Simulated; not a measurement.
# PbS: single-point calculation

PbS (Fm-3m, 2 atoms in the cell), computed with DFT PBE, scalar-relativistic, plane waves, PAW, no spin polarisation.

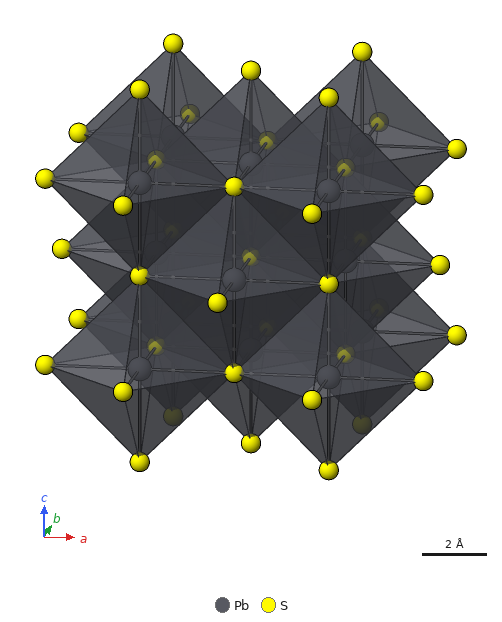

*The structure (polyhedral view of the cell 4 times as large as that of the calculation, set on its symmetry axes, seen slightly off an axis; polyhedra are completed across the faces of the cell). An atom can appear more than once, as a periodic image.*

Input file
```yaml
crystal:
  lattice:
    - [0.0, 3.0190934014, 3.0190934014]
    - [3.0190934014, 0.0, 3.0190934014]
    - [3.0190934014, 3.0190934014, 0.0]
  atoms:
    - { symbol: Pb, position: [0.0, 0.0, 0.0] }
    - { symbol: S, position: [0.5, 0.5, 0.5] }
basis:
  ecutwfc: 420
kpoints:
  mp_grid: { grid: [6, 6, 6] }
hamiltonian:
  xc: pbe
scf:
  occupations: { method: gaussian, width: 0.05 }
output:
  forces: true
  stress: true
  eigenvalues: true
```

Hardware: 1 thread of Arm Neoverse V2, 128 GiB of memory available, shared host.

Launched with:
```bash
dft run input.yaml --threads 1 --pin off --max-ram 1228MiB --backend cpu --events-out ev --progress --plain --runs-dir out
```

What the program printed
```
Engine: dft, aarch64-unknown-linux-gnu
Pseudopotentials: kind: paw
Pseudopotential: Pb, paw, valence charge 14, recommended cutoff 420 eV (normal), Pb.paw
Pseudopotential: S, paw, valence charge 6, recommended cutoff 420 eV (normal), S.paw
Functional definition: PBE
  parameter kappa = 0.804
  parameter beta = 0.06672455060314922
  exchange = pbe_x(kappa = kappa, mu = beta*pi^2/3)
  correlation = pbe_c(beta = beta)
Crystal: 2 atoms, lattice volume = 55.038 Å³
Basis set: ecut = 420 eV, 1067 PW (Γ), exchange–correlation on 60×60×60 points (8 copies of the dense FFT grid, shifted against one another)
Bands: 14, of which v1, the nominal top of the filled ones, is band 10 counted from 1 (9 counted from 0)
Symmetry: 48 space group operations
Space group: Fm-3m (ITA 225), of the structure as read, at distance tolerance 3.8e-5 Å
k-points: 16 of 216
Non-local potential: Pb, projectors of the file, l = 0: 2, l = 1: 2, l = 2: 2, l = 3: 2
Non-local potential: S, projectors of the file, l = 0: 2, l = 1: 2, l = 2: 2
PAW form: soft (Blöchl's): semilocal exchange-correlation on the pseudo side does not see the compensation charge
PAW one-centre angular grid: Pb, 590 points (default); XC on 64 Gauss nodes
PAW one-centre angular grid: S, 110 points (default); XC on 64 Gauss nodes
Initial density: superposition of atomic densities (neutral atoms: chi_scale 0, normalization atom), corrected by the library's trained network
Initial wavefunctions: pseudopotential atomic-orbital guess
Functional: x = pbe(κ = 0.804, μ = 0.2195149727645171), c = pbe(β = 0.06672455060314922)
SCF iter   1: F=—  HF=-12809.572175 eV  |F-HF|=—  |Δ(HF+E_count)|=         —  Δρ=1.10e-3  dr2=1.17e-3  ethr=1.77e-3  ⟨swp⟩=5.8  Hψ=1297  notcnv=0
preconditioner: auto → none  [insulator: Δε(μ)=0.549 eV  Ē_g=15.302 eV  σ=0.050 eV  W_gap=1.00  n_scr=14 (ndim 8)  ℏωp=22.4 eV  f_vac=0.003  D(μ)=0.00/eV (n_scr^D=0)  ε∞_Penn≈3.1]
SCF iter   2: F=—  HF=-12809.570809 eV  |F-HF|=—  |Δ(HF+E_count)|=   1.37e-3  Δρ=4.80e-4  dr2=1.03e-4  ethr=5.86e-6  ⟨swp⟩=2.1  Hψ=493  notcnv=0
SCF iter   3: F=—  HF=-12809.570813 eV  |F-HF|=—  |Δ(HF+E_count)|=   4.60e-6  Δρ=1.75e-4  dr2=1.36e-5  ethr=5.13e-7  ⟨swp⟩=2.1  Hψ=353  notcnv=0
SCF iter   4: F=—  HF=-12809.570822 eV  |F-HF|=—  |Δ(HF+E_count)|=   8.62e-6  Δρ=4.45e-5  dr2=1.23e-6  ethr=6.81e-8  ⟨swp⟩=2.1  Hψ=301  notcnv=0
iter 5 did not close the SCF: its close was put off for the readings that it lacked (scf_convergence_deferred on its scf_iter line)
SCF iter   5: F=-12809.570822 eV  HF=-12809.570822 eV  |F-HF|=4.22e-8  |Δ(HF+E_count)|=   4.82e-7  Δρ=8.84e-6  dr2=5.70e-8  ethr=6.13e-9  ⟨swp⟩=3.0  Hψ=386  notcnv=0
SCF iter   6: F=-12809.570822 eV  HF=-12809.570822 eV  |F-HF|=2.22e-10  |Δ(HF+E_count)|=   1.48e-8  Δρ=6.25e-7  dr2=3.36e-10  ethr=2.85e-10  ⟨swp⟩=2.4  Hψ=849  notcnv=0
SCF 1 converged in 6 iterations: F = -12809.570822 eV  dr2 = 3.36e-10
  greatest PAW one-centre occupation: 0.982 electrons in one spin orbital (limit 2), on the Pb atom at site 0 (counted from 0), in its partial waves of l = 2
SCF converged after 6 iterations
Free energy (F): -12809.570822 eV
Harris-Foulkes:  -12809.570822 eV  (|F-HF|=2.22e-10)
Internal energy: -12809.570822 eV  (E = F + TS)
E sigma→0 (E₀):  -12809.570822 eV
Fermi energy:    7.851248 eV
--- Per-component energies (eV) ---
  E_band       = -68.313977
  E_kinetic    = 392.127211
  E_local      = -1260.617584  (includes V_loc(G=0)·N_el)
  E_nonlocal   = 378.419177
  E_hartree    = 488.306264
  E_xc         = -317.938706
  E_vxc        = -219.679231  (∫ρ·V_xc dr)
  E_paw        = -11003.249845  (= ΣΔE_a)
  E_vpaw       = -335.175841  (= ΣTr[D̂ρ^β])
  E_aug_tail   = 0.000050  (compensation charges beyond the density's cutoff)
  E_ewald      = -1486.617390
  E_smearing   = -0.000000  (= −TS)
  E_closure    = 0.000000  (closes the sum)
  Σ components = -12809.570822   (vs F -12809.570822, Δ=0.00e0)
--- Forces (eV/Å), atoms counted from 1 ---
  atom   1  Pb    -0.00000000     0.00000000     0.00000000
  atom   2  S      0.00000000    -0.00000000     0.00000000
  max |Σ_I F_I| component: 3.32e-30 eV/Å
--- Stress (GPa, compression-positive) ---
       -0.768878       0.000000       0.000000
        0.000000      -0.768878      -0.000000
       -0.000000      -0.000000      -0.768878
  P = ⅓ Tr σ = -0.7689 GPa (-7.689 kbar)
--- Band table (eV; the first three rows and the last of 16) ---
  k-point 0: bands = ["-9.1235", "-9.1235", "-9.1235", "-9.1065", "-9.1065", "-5.5032", "1.5065", "5.7120", "5.7120", "5.7120", "12.6841", "12.6841", "12.6841", "14.4625"]
  k-point 1: bands = ["-9.1224", "-9.1204", "-9.1204", "-9.1064", "-9.1064", "-5.2898", "0.8823", "5.7784", "5.7784", "6.1584", "11.0164", "11.6105", "11.6105", "14.3753"]
  k-point 2: bands = ["-9.1286", "-9.1286", "-9.1206", "-9.0916", "-9.0916", "-4.7564", "-0.2852", "5.9497", "5.9497", "6.9407", "9.1455", "10.2528", "10.2528", "15.0185"]
  k-point 15: bands = ["-9.1982", "-9.1270", "-9.0986", "-9.0922", "-9.0742", "-4.0153", "0.0149", "3.2232", "4.0302", "6.0041", "10.7519", "11.9539", "12.6233", "14.3831"]
```

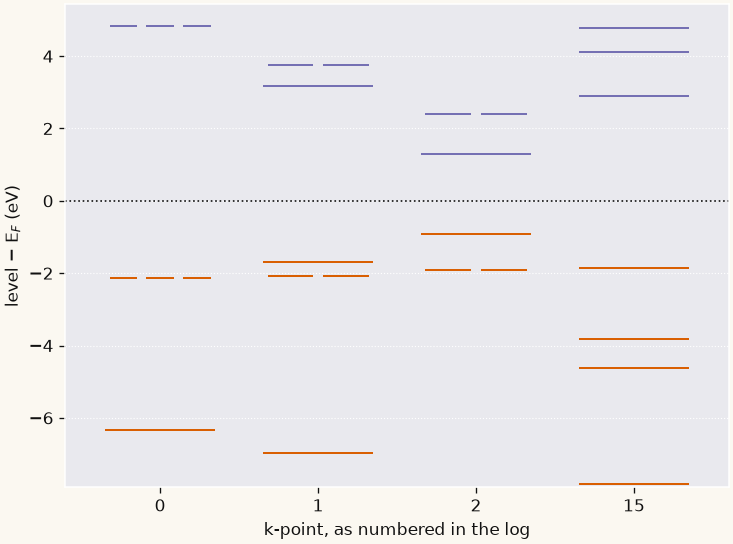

*Kohn–Sham levels near the Fermi level (dotted) at the few k-points that the log prints; levels within 0.02 eV of each other stand side by side.*

Among these points the highest filled and lowest empty levels are 2.20 eV apart; the gap on the full mesh, 0.54 eV, has an edge at a point that isn't printed.

Results in brief

```tsv
quantity	value
outcome	converged
space group (tolerance 0.01 Å)	Fm-3m (225)
electrons treated	20
free energy	−12809.5708 eV
Fermi energy	7.851 eV
gap on the k-point mesh	0.54 eV
pressure	−0.77 GPa
largest force (length of the vector)	under 0.001 eV/Å
wall time	1 s
peak memory	0.29 GiB
```

Spin–orbit coupling is left out, which matters for Pb.
